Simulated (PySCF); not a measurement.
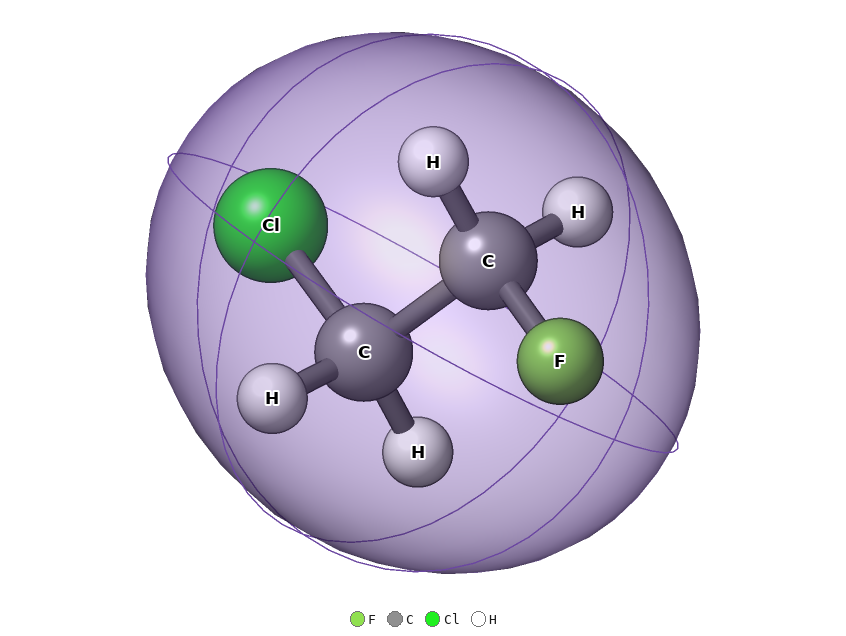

The ellipsoid shows the static dipole polarisability: its half-axes are proportional to the principal values. Computed geometry: PBE0-D3(BJ)/def2-SVP optimisation. No frequency run is at hand to confirm it as a minimum. Computed with ωB97X-D/def2-SVPD (PySCF 2.14.0).

> How large and how anisotropic is the polarisability?

Principal values 35.8, 38.3, 49.1 bohr³; mean 41.1 bohr³ (6.09 Å³); anisotropy 12.2 bohr³, so the longest axis is 1.37 times the shortest.

Time and hardware: the TDDFT wB97X-D/def2-SVPD run behind this (8 atoms in its input) took 41 s (wall time) on one thread of Arm Neoverse V1, with a peak memory of 0.54 GiB. The host was shared, so the time is rough.
